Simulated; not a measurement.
# Electron bands of SbI₃ monolayer

SbI₃ monolayer, with a = 7.403 Å in the plane. The bands below were calculated with the PBE functional (a plane-wave cutoff of 420 eV and 12 × 12 × 1 k-points). Zero is the top of the valence band.

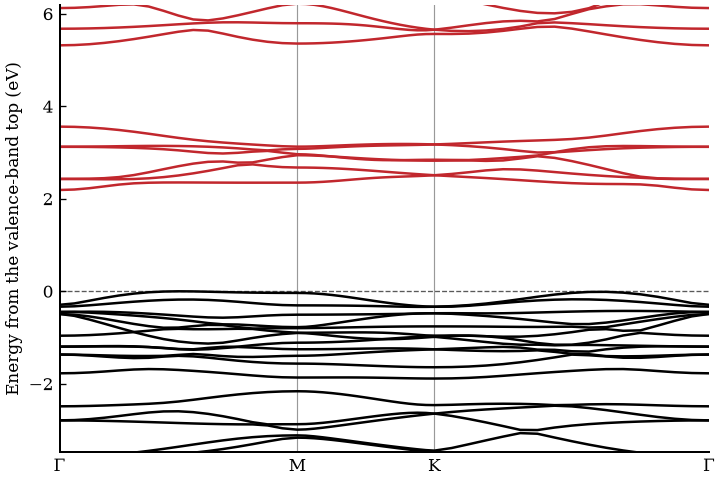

**Where on the path is the highest filled state?** Between Γ and M (about 50 % of the way from Γ). Another maximum, between Γ and K (about 37 % of the way from Γ), lies only 12 meV lower.

**Where is the bottom of the conduction band?** At Γ.

**Is the gap on this path direct, and how large is it?** Indirect, 2.19 eV; the smallest vertical gap is 2.33 eV.

Gaps from PBE tend to fall short of measured ones, often by a third or more. Spin–orbit coupling is left out.

Run time: 61 s on 4 threads of Intel Xeon Platinum 8488C (Sapphire Rapids), shared host (SCF, bands and DOS, PBE-D3(BJ), SbI3, 8 atoms, k-mesh 12×12×1, cutoff 420 eV).
